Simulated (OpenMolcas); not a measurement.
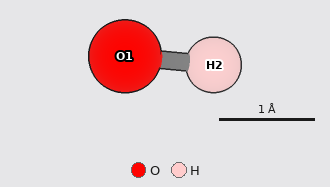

Fig. 1: The input geometry (ball-and-stick view, seen at a tilt; atoms are numbered from 1 in the order of the input). Bond lengths as drawn: H–O 0.96 Å.

Single-point calculation of HO

System: HO, multiplicity 2.
Method: CASSCF/3-21G (OpenMolcas 26.06).

The geometry comes from this level: PBE0-D4/def2-TZVPD.

The input:
```
* HO CASSCF
>>> EXPORT MOLCAS_PRINT=2

&gateway
  baslib = $CurrDir
  coord = coord.xyz
  basis = 3-21G
  group = NoSym

&seward

&rasscf
  fileorb = $CurrDir/step1.RasOrb
  alter = 1
  1 2 7
  spin = 2
  nactel = 5 0 0
  inactive = 2
  ras2 = 5
  orblisting = Nothing
```

File coord.xyz:
```
2

O      0.411800    -0.131800     0.212500
H     -0.411800     0.131800    -0.212500
```

Launch command:
```bash
export MOLCAS_MEM=1860
pymolcas step2.input > step2.log
```

Output:
```
--- Start Module: gateway ---

                                              &GATEWAY

                       available to each process: 1.9 GB of memory, 1 thread

 Basis Set     1 Label: O.3-21G
 Basis set is read from library:.
 basistype.tbl is not found

 Basis Set     2 Label: H.3-21G
 Basis set is read from library:.
 basistype.tbl is not found

++    Symmetry information:
      ---------------------

                    Character Table for C1

                             E
                    a        1  x, y, xy, Rz, z, xz, Ry, yz, Rx, I
--

++    Basis set information:
      ----------------------

      Basis set label: O.3-21G.........

      Electronic valence basis set:
      ------------------
      Associated Effective Charge   8.000000 au
      Associated Actual Charge      8.000000 au
      Nuclear Model: Point charge

      Shell  nPrim  nBasis  Cartesian Spherical Contaminant
         s       6       3        X
         p       3       2        X

      Basis set label: H.3-21G.........

      Electronic valence basis set:
      ------------------
      Associated Effective Charge   1.000000 au
      Associated Actual Charge      1.000000 au
      Nuclear Model: Point charge

      Shell  nPrim  nBasis  Cartesian Spherical Contaminant
         s       3       2        X
--

++    Molecular structure info:
      -------------------------

                    ************************************************
                    **** Cartesian Coordinates / bohr, angstrom ****
                    ************************************************

     Center  Label                x              y              z                     x              y              z
        1      O1               0.778189      -0.249066       0.401567              0.411800      -0.131800       0.212500
        2      H2              -0.778189       0.249066      -0.401567             -0.411800       0.131800      -0.212500
--

            Nuclear Potential Energy              4.39356704 au

--- Stop Module: gateway /rc=_RC_ALL_IS_WELL_ ---

--- Start Module: seward ---

                                              &SEWARD

                       available to each process: 1.9 GB of memory, 1 thread

               SEWARD will generate:
                  Multipole Moment integrals up to order  2
                  Kinetic Energy integrals
                  Nuclear Attraction integrals (point charge)
                  One-Electron Hamiltonian integrals
                  Velocity integrals
                  Orbital angular momentum around (  0.6859  -0.2195   0.3540 )
                  Velocity quadrupole around (  0.6859  -0.2195   0.3540 )
                  Two-Electron Repulsion integrals

                   Integrals are discarded if absolute value <: 1.00E-14
                   Integral cutoff threshold is set to       <: 1.00E-16

            Nuclear Potential Energy              4.39356704 au

      Basis set specifications :
      Symmetry species         a
      Basis functions           11

--- Stop Module: seward /rc=_RC_ALL_IS_WELL_ ---

--- Start Module: rasscf ---

                                              &RASSCF

                       available to each process: 1.9 GB of memory, 1 thread

      Header of the ONEINT file:
      --------------------------

      OrdInt status: non-squared

      Cartesian coordinates in angstrom:
      -----------------------------------------------------
      No.  Label        X            Y            Z
      -----------------------------------------------------
       1   O1         0.41180000  -0.13180000   0.21250000
       2   H2        -0.41180000   0.13180000  -0.21250000
      -----------------------------------------------------
      Nuclear repulsion energy =    4.39356704

++    Wave function specifications:
      -----------------------------

      Number of closed shell electrons           4
      Number of electrons in active shells       5
      Max number of holes in RAS1 space          0
      Max nr of electrons in RAS3 space          0
      Number of inactive orbitals                2
      Number of active orbitals                  5
      Number of secondary orbitals               4
      Spin quantum number                      0.5
      State symmetry                             1
--

++    Orbital specifications:
      -----------------------

      Symmetry species                           1
                                                 a
      Frozen orbitals                            0
      Inactive orbitals                          2
      Active orbitals                            5
      RAS1 orbitals                              0
      RAS2 orbitals                              5
      RAS3 orbitals                              0
      Secondary orbitals                         4
      Deleted orbitals                           0
      Number of basis functions                 11
--

++    CI expansion specifications:
      ----------------------------

      Number of CSFs                            75
      Number of determinants                   100
      Number of root(s) required                 1
      Root chosen for geometry opt.              1
      CI root used                               1

      highest root included in the CI            1
      max. size of the explicit Hamiltonian     75
--

++    Optimization specifications:
      ----------------------------

      RASSCF algorithm: Conventional
      Maximum number of macro iterations       200
      Maximum number of SX iterations          100
      Threshold for RASSCF energy            1.000E-08
      Threshold for max MO rotation          1.000E-01
      Threshold for max BLB element          1.000E-04
      Level shift parameter                  5.000E-01
      Make Quasi-Newton update
--

      The MO-coefficients are taken from the file:
      step1.RasOrb
      Title: RASSCF canonical orbitals for CASPT2

      Total molecular charge    0.00

      Molecular orbitals exchanged:
        In symmetry  1 :   2   7

      ************************************************************************************************************************
      *                                            Wave function control section                                             *
      ************************************************************************************************************************

                                         RASSCF iterations: Energy and convergence statistics
                                         ----------------------------------------------------

          iter iter root      energy       change     param      element    value   shift minimum  type update hh:mm:ss
 Nr of preliminary CI iterations:   1
        1   1   21    1   -72.04038297    0.00E+00   6.12E-01*   7  11 1 -2.87E-01*  2.00   0.00    SX    NO    0:00:00
        2   1   25    1   -72.06655758   -2.62E-02* -9.07E-01*   2   7 1  1.83E-01*  2.11   0.00    SX    NO    0:00:00
 ###############################################################################
 ###    WARNING: Large orbital rotation.                                     ###
 ###############################################################################
      Molecular orbital   2 of symmetry 1 MO space 1  weight is    0.250645
 ###############################################################################
 ###    WARNING: Large orbital rotation.                                     ###
 ###############################################################################
      Molecular orbital   7 of symmetry 1 MO space 2  weight is    0.371033
        3   1   33    1   -72.30556439   -2.39E-01*  7.93E-01*   2   3 1 -9.03E-01*  1.98   0.00    SX    NO    0:00:00
        4   1   23    1   -74.86987409   -2.56E+00*  2.99E-01*   2   7 1 -3.73E-01*  0.00   0.00    SX    NO    0:00:00
        5   1   23    1   -74.98813784   -1.18E-01* -1.03E-01*   2  11 1 -8.76E-02*  0.00   1.10    QN   YES    0:00:00
        6   1   23    1   -74.99286470   -4.73E-03* -9.95E-02    2  11 1 -4.26E-02*  0.00   1.46    QN   YES    0:00:00
        7   1   24    1   -74.99424569   -1.38E-03* -4.57E-02    2   3 1  8.32E-03*  0.00   1.53    LS   YES    0:00:00
        8   1   24    1   -74.99441280   -1.67E-04* -4.13E-02    2  11 1  1.44E-02*  0.00   1.08    QN   YES    0:00:00
        9   1   13    1   -74.99465898   -2.46E-04* -3.96E-02    2   7 1  8.29E-03*  0.00   2.10    LS   YES    0:00:00
       10   1   24    1   -74.99476678   -1.08E-04*  2.98E-02    5   9 1 -3.25E-03*  0.00   1.31    QN   YES    0:00:00
       11   1   28    1   -74.99480841   -4.16E-05*  1.54E-02    3  11 1  1.36E-03*  0.00   1.32    QN   YES    0:00:00
       12   1   28    1   -74.99482566   -1.73E-05*  1.40E-01*   2   7 1 -8.40E-04*  0.00   2.50    QN   YES    0:00:00
       13   1   25    1   -74.99463387    1.92E-04*  1.35E-01*   3  11 1 -1.65E-02*  0.00   0.24    SX   YES    0:00:00
       14   1   33    1   -74.99681027   -2.18E-03*  1.20E-01*   2  11 1 -1.20E-02*  0.00   2.50    LS   YES    0:00:00
       15   1   30    1   -74.99932685   -2.52E-03*  1.12E-01*   4   8 1  8.21E-03*  0.00   2.50    LS   YES    0:00:00
       16   1   33    1   -75.00150056   -2.17E-03*  2.63E-01*   4   8 1  6.22E-03*  0.00   2.46    QN   YES    0:00:00
       17   1   32    1   -74.99691772    4.58E-03* -2.85E-01*   4   8 1 -1.49E-02*  0.00  -0.50    QN   YES    0:00:00
       18   1   30    1   -75.00170171   -4.78E-03* -1.49E-01*   4   8 1  1.41E-02*  0.00   1.63    SX   YES    0:00:00
       19   1   30    1   -75.00673669   -5.03E-03* -1.25E-01*   3  11 1 -8.55E-03*  0.00   2.50    LS   YES    0:00:00
       20   1   30    1   -75.01024948   -3.51E-03* -9.53E-02    2  11 1 -5.29E-03*  0.00   2.14    LS   YES    0:00:00
       21   1   24    1   -75.01178802   -1.54E-03* -1.84E-01*   4   8 1 -7.18E-03*  0.00   1.66    QN   YES    0:00:00
       22   1   27    1   -75.01214621   -3.58E-04*  4.74E-02    4   8 1 -8.06E-03*  0.00   0.81    QN   YES    0:00:00
       23   1   25    1   -75.01147910    6.67E-04*  3.77E-02    3  11 1  5.07E-03*  0.00  -0.34    LS   YES    0:00:00
       24   1   27    1   -75.01207223   -5.93E-04*  4.96E-02    4   8 1 -7.10E-03*  0.00   1.68    QN   YES    0:00:00
       25   1   27    1   -75.01252192   -4.50E-04*  5.59E-02    4   8 1 -8.96E-03*  0.00   2.42    LS   YES    0:00:00
       26   1   27    1   -75.01275854   -2.37E-04* -6.51E-02    4   8 1 -1.11E-02*  0.00   1.29    QN   YES    0:00:00
       27   1   24    1   -75.01303765   -2.79E-04* -7.62E-02    4   8 1 -8.12E-03*  0.00   2.50    LS   YES    0:00:00
       28   1   27    1   -75.01322851   -1.91E-04* -6.58E-02    4   8 1 -4.60E-03*  0.00   2.07    LS   YES    0:00:00
       29   1   27    1   -75.01329140   -6.29E-05*  4.78E-02    2  11 1 -2.64E-03*  0.00   1.27    QN   YES    0:00:00
       30   1   23    1   -75.01335103   -5.96E-05*  1.88E-02    4  10 1 -1.39E-03*  0.00   1.41    LS   YES    0:00:00
       31   1   23    1   -75.01335710   -6.07E-06*  1.85E-02    4  10 1 -9.94E-04*  0.00   1.12    QN   YES    0:00:00
       32   1   23    1   -75.01336145   -4.35E-06*  2.42E-02    4   8 1  5.20E-04*  0.00   2.40    LS   YES    0:00:00
       33   1   22    1   -75.01336353   -2.08E-06* -7.23E-03    1   6 1 -3.38E-04*  0.00   1.06    QN   YES    0:00:00
       34   1   22    1   -75.01336431   -7.86E-07*  8.95E-03    4  10 1  2.74E-04*  0.00   1.53    QN   YES    0:00:00
       35   1   18    1   -75.01336467   -3.55E-07* -6.43E-03    4  10 1  1.59E-04*  0.00   1.40    QN   YES    0:00:00
       36   1   18    1   -75.01336479   -1.21E-07* -4.65E-03    2  11 1  7.20E-05   0.00   1.73    LS   YES    0:00:00
       37   1   18    1   -75.01336482   -2.60E-08*  1.22E-03    4   8 1  7.26E-05   0.00   1.03    QN   YES    0:00:00
       38   1   17    1   -75.01336485   -3.17E-08* -1.09E-03    4  10 1 -3.46E-05   0.00   1.87    QN   YES    0:00:00
       39   1   13    1   -75.01336486   -1.20E-08* -1.12E-04    4  10 1 -1.88E-05   0.00   1.07    QN   YES    0:00:00
       40   1   12    1   -75.01336486   -6.02E-10  -4.09E-05    4  10 1 -8.73E-06   0.00   1.56    QN   YES    0:00:00
      Convergence after 40 iterations
       41   1   12    1   -75.01336486   -1.43E-10  -4.09E-05    2  11 1  3.03E-06   0.00   1.56    QN   YES    0:00:00

      ************************************************************************************************************************
                                                      Wave function printout:
                       occupation of active orbitals, and spin coupling of open shells (u,d: Spin up or down)
      ************************************************************************************************************************

      Note: transformation to natural orbitals
      has been made, which may change the order of the CSFs.

      printout of CI-coefficients larger than  0.05 for root  1
      energy=     -75.013365
      conf/sym  11111     Coeff  Weight
             1  22u00  -0.99147 0.98301
            38  02u20  -0.09650 0.00931

      Natural orbitals and occupation numbers for root  1
      sym 1:   1.976238   1.991062   1.000000   0.024171   0.008529

      ************************************************************************************************************************
      *                                                    Final results                                                     *
      ************************************************************************************************************************

++    Final optimization conditions:
      ------------------------------

      Average CI energy                             -75.01336486
      RASSCF energy for state  1                    -75.01336486
      Super-CI energy                                -0.00000000
      RASSCF energy change                           -0.00000000
      Max change in MO coefficients               4.199E-05
      Max non-diagonal density matrix element    -4.091E-05
      Maximum BLB matrix element                  3.034E-06
      (orbital pair   2,  11 in symmetry   1)
      Norm of electronic gradient            4.745E-06
--

      Final state energy(ies):
      ------------------------

::    RASSCF root number  1 Total energy:    -75.01336486
      Von Neumann Entropy (Root   1) =  0.63404

      Mulliken population analysis for root number:  1
      -----------------------------------------------

++    Molecular charges:
      ------------------

      Mulliken charges per centre
      ---------------------------

                O1      H2
      Total    8.3513  0.6487

      N-E     -0.3513  0.3513

      Total electronic charge=    9.000000

      Total            charge=   -0.000000
--

      Expectation values of various properties for root number:  1
      -----------------------------------------------------------

++    Molecular properties:
      ---------------------

      Charge (e):
                      =   -0.0000
      Dipole Moment (debye):
      Origin of the operator (angstrom)=    0.3630   -0.1162    0.1873
                   X= -1.6208E+00               Y=  5.1898E-01               Z= -8.3656E-01           Total=  1.8963E+00
      Quadrupole Moment (debye*angstrom):
      Origin of the operator (angstrom)=    0.3630   -0.1162    0.1873
                  XX= -4.6932E+00              XY= -5.5664E-01              XZ=  5.6748E-01              YY= -5.5197E+00
                  YZ=  2.7444E-01              ZZ= -5.1521E+00
      In traceless form (debye*angstrom)
                  XX=  6.4269E-01              XY= -8.3496E-01              XZ=  8.5121E-01              YY= -5.9704E-01
                  YZ=  4.1166E-01              ZZ= -4.5657E-02
--

      Mulliken spin population analysis for root number:  1
      ---------------------------------------------------

++    Molecular charges:
      ------------------

      Mulliken spin population per centre
      ---------------------------

                O1      H2
      Total    1.0312 -0.0312

      Total electronic spin=    1.000000
--

      Average orbitals are written to the RASORB file
      Natural orbitals for root   1 are written to the RASORB.1 file
      Spin density orbitals for root   1 are written to the SPDORB.1 file

--- Stop Module: rasscf /rc=_RC_ALL_IS_WELL_ ---
--- Module rasscf spent 1 second ---

.##################.
.# Happy landing! #.
.##################.

    Timing: Wall=2.35 User=1.71 System=0.62
```

Results in brief:

```json
{"quantity": "outcome", "value": "converged"}
{"quantity": "total energy", "value": "−75.013365 hartree"}
{"quantity": "CASSCF energy", "value": "−75.013365 hartree"}
{"quantity": "basis functions", "value": "11"}
{"quantity": "hardware", "value": "1 thread of Arm Neoverse V1, 24 GiB of memory available, shared host"}
{"quantity": "wall time", "value": "2.6 s"}
{"quantity": "peak memory", "value": "0.37 GiB"}
```

Notes:

The record of the run, not the program, notes: an active orbital turned away from the chosen space.
